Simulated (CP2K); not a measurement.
# Inner-shell spectrum of aminoacetylene, part 3 of 3

Wanted: line positions and strengths at the N K and C K edges of aminoacetylene.

CP2K 2026.2; core excitations of aminoacetylene by linear-response TDDFT with core-valence separation.

So far. Step 9 (GW2X on another functional, N K edge): Against PBEh(45%) in aug-cc-pVTZ, the leading line moves by +3.20 eV, to 402.01 eV. The next line of N3 over the strength cut lies 1.40 eV higher, against 1.15. Step 10 (GW2X on another functional, C K edge): Against PBEh(45%) in aug-cc-pVTZ, the leading lines move by +6.00 eV (C1, to 287.34) and +6.06 eV (C2, to 288.67). The next line of C1 over the strength cut lies 0.99 eV higher, against 1.22.

**11. Another basis, N K edge**

Level of this step: core excitations by linear-response TDDFT with core-valence separation, all-electron GAPW, PBEh(45%) (CP2K).

Changed: basis from aug-cc-pVTZ to 6-311G**.

Contents of run.inp:

```
&GLOBAL
  PROJECT mol
  RUN_TYPE ENERGY
  PRINT_LEVEL LOW
  PREFERRED_DIAG_LIBRARY SCALAPACK
&END GLOBAL
&FORCE_EVAL
  &DFT
    BASIS_SET_FILE_NAME EMSL_BASIS_SETS
    POTENTIAL_FILE_NAME POTENTIAL
    AUTO_BASIS RI_XAS MEDIUM
    CHARGE 0
    &MGRID
      CUTOFF 300
      REL_CUTOFF 50
      NGRIDS 5
    &END MGRID
    &QS
      METHOD GAPW
    &END QS
    &POISSON
      PERIODIC NONE
      PSOLVER WAVELET
    &END POISSON
    &SCF
      SCF_GUESS ATOMIC
      EPS_SCF 1.0E-07
      MAX_SCF 60
    &END SCF
    &XC
      &XC_FUNCTIONAL
        &HYB_GGA_XC_PBEH
          _BETA 0.45
        &END HYB_GGA_XC_PBEH
      &END XC_FUNCTIONAL
      &HF
        FRACTION 0.45
        &MEMORY
          MAX_MEMORY 4800
        &END MEMORY
      &END HF
    &END XC
    &XAS_TDP
      &DONOR_STATES
        DEFINE_EXCITED BY_INDEX
        ATOM_LIST 3
        STATE_TYPES 1s
        N_SEARCH 3
        LOCALIZE
      &END DONOR_STATES
      TAMM_DANCOFF T
      N_EXCITED 30
      GRID N 150 200
      &KERNEL
        RI_REGION 3
        &XC_FUNCTIONAL
          &HYB_GGA_XC_PBEH
            _BETA 0.45
          &END HYB_GGA_XC_PBEH
        &END XC_FUNCTIONAL
        &EXACT_EXCHANGE
          FRACTION 0.45
        &END EXACT_EXCHANGE
      &END KERNEL
    &END XAS_TDP
    &LOCALIZE
    &END LOCALIZE
  &END DFT
  &SUBSYS
    &CELL
      ABC 13 13 13
      PERIODIC NONE
    &END CELL
    &TOPOLOGY
      &CENTER_COORDINATES
      &END CENTER_COORDINATES
    &END TOPOLOGY
    &COORD
      C     1.412191    0.114963    0.352210
      C     0.223967    0.051700    0.109695
      N    -1.114903    0.038168   -0.093315
      H     2.459316    0.164296    0.557559
      H    -1.422593    0.502234   -0.945440
      H    -1.557978   -0.871361    0.019291
    &END COORD
    &KIND C
      BASIS_SET 6-311G**
      POTENTIAL ALL
    &END KIND
    &KIND N
      BASIS_SET 6-311G**
      POTENTIAL ALL
    &END KIND
    &KIND H
      BASIS_SET 6-311G**
      POTENTIAL ALL
    &END KIND
  &END SUBSYS
&END FORCE_EVAL
```

Run with:

```console
$ OMP_NUM_THREADS=2 cp2k.psmp -i run.inp -o run.out
```

Numbers of over 12 decimals in the logs are rounded to 6 here.

The program printed:

```text
 [... SCF ...]
 Total energy:                                              -132.565495
 [...]
  # Start of calculations for donor state of type 1s for atom   3 of kind N
    The following localized MO(s) have been associated with the donor state(s)
    based on the overlap with the components of a minimal STO basis:
                                             Spin   MO index     overlap(sum)
                                                1          1          0.99854
    The next best overlap for spin 1 is 0.00000 for MO with index    1
    Mulliken population analysis retricted to the associated MO(s) yields:
                                                  Spin  MO index     charge
                                                     1         1      0.999
    Calculations done:
    First singlet XAS excitation energy (eV):                398.339818
  !===========================================================================!
  !     End of TDDFPT driven X-rays absorption spectroscopy calculations      !
  !===========================================================================!
 ENERGY| Total FORCE_EVAL ( QS ) energy [hartree]           -132.565495
```

Wall time 35 s (2 threads of Arm Neoverse V1, shared host); peak memory 1.2 GiB.

For N3 the rule picks another line of the list in the two runs, so no shift is given.

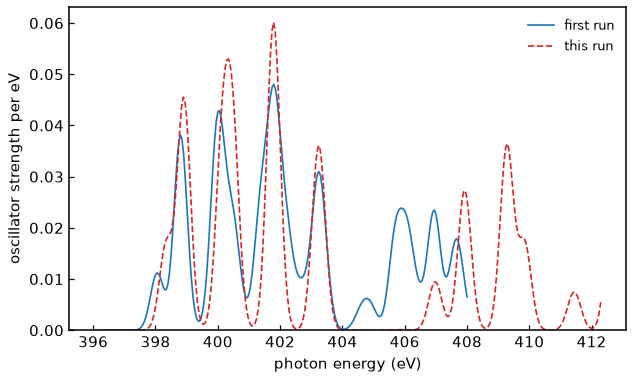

This run beside the first.

**12. The N K edge level by level**

```
           level  exact exchange (%)  N3 (eV)
       PBEh(45%)                  45  398.81*
       PBEh(60%)                  60  404.17*
PBEh(45%) + GW2X                  45  402.94*
PBEh(60%) + GW2X                  60  402.01*
```

Leading lines; a star marks one with a weaker line over the strength cut below it.

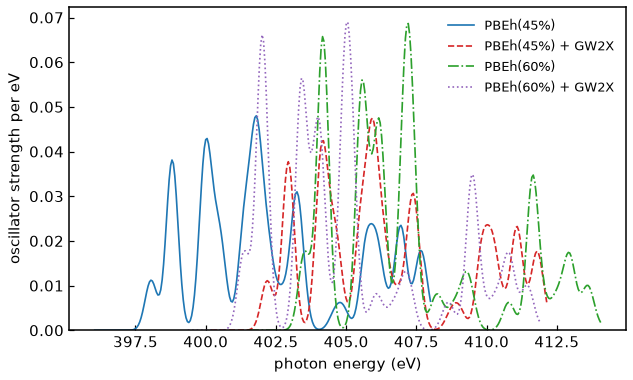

The spectrum at each level.

**13. The C K edge level by level**

```
           level  exact exchange (%)  C1 (eV)  C2 (eV)
            PBE0                  25   275.92   277.14
       PBEh(45%)                  45   281.34   282.61
     PBE0 + GW2X                  25   287.34   288.67
PBEh(45%) + GW2X                  45   285.74   287.08
```

Leading lines.

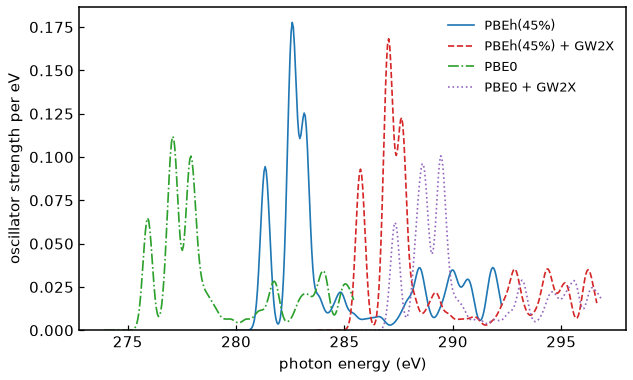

The spectrum at each level.

**14. Outcome**

| Item | Value |
| --- | --- |
| N 1s ionisation energy, PBEh(45%) + GW2X | N3 405.25 eV |
| C 1s ionisation energy, PBEh(45%) + GW2X | C1 289.67 and C2 291.04 eV |
| N K edge, leading lines, PBEh(45%) + GW2X | N3 402.94 eV |
| C K edge, leading lines, PBEh(45%) + GW2X | C1 285.74 eV and C2 287.08 eV |

In words: With GW2X the ionisation energy of N3 follows the functional less (405.25 and 405.46 eV) than the term value does (2.31 and 3.45 eV). With GW2X the ionisation energy of C1 follows the functional less (289.26 and 289.67 eV) than the term value does (1.92 and 3.93 eV). At the C K edge the leading line of C1 moves from 275.9 eV (PBE0) to 281.3 eV (PBEh(45%)); with GW2X it lies at 287.3 eV (PBE0) and 285.7 eV (PBEh(45%)). At PBEh(45%) + GW2X the leading lines run from C1 (bonded to C and H) to C2 (bonded to C and N) over 1.34 eV. Lines are vertical, at one geometry, with no vibrational structure. GW2X ionisation energies and lines can be off by 1 to 2 eV either way, and a good line position may hide errors that cancel. These values hold no scalar relativity, about 0.2 eV for N 1s. Rydberg lines, and the discretised continuum above threshold, depend on the basis and the box.

[Banner, clock and machine lines of the logs are left out without a mark of their own.]

[Logs are printed without paths, hosts, clocks, repeated set-up lines and the standing remarks that a program may print on its own settings, such as how far it seeks lower states.]

[Hosts, paths, dates, database ids (printed as entryN), source tags and the programs' standing remarks are cut or masked in the printed files.]
